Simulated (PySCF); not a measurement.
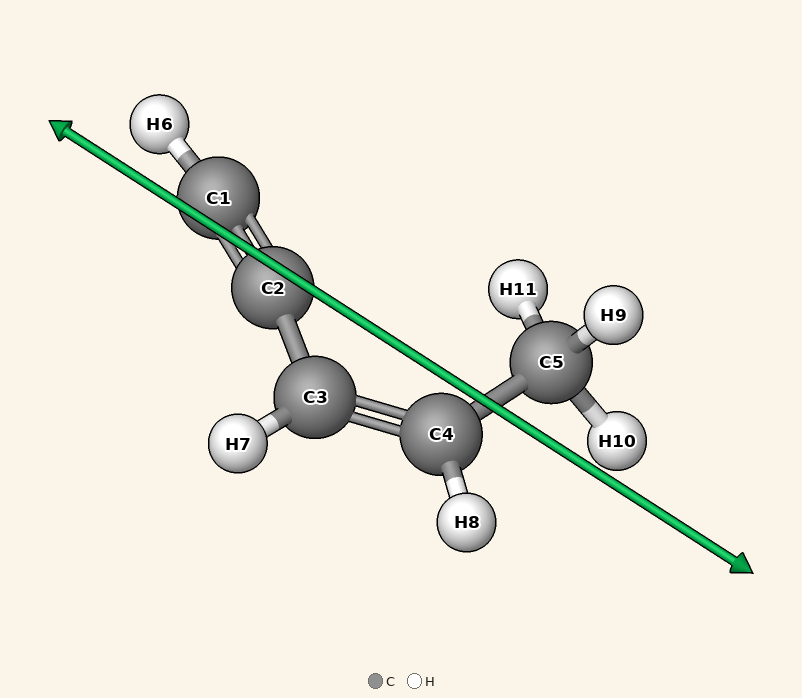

The double arrow shows the direction of the transition dipole to excited singlet state 2 (its length means nothing). Geometry: a frame of a GFN2-xTB molecular-dynamics simulation, not a minimum. Level of theory: TDDFT PBE0/def2-SVPD, vertical, gas phase, core orbitals frozen in the response (PySCF 2.14.0).

How is the transition polarised?

Answer. Close to the long direction C1···C5.

Give its energy, strength and character.

Answer. 5.66 eV (219 nm), oscillator strength 0.27, mainly HOMO → LUMO (weight 0.78); transition dipole 3.57 D.

The TDDFT PBE0/def2-SVPD run behind this (11 atoms in its input) took 10 s (wall time) on one thread (processor not recorded).
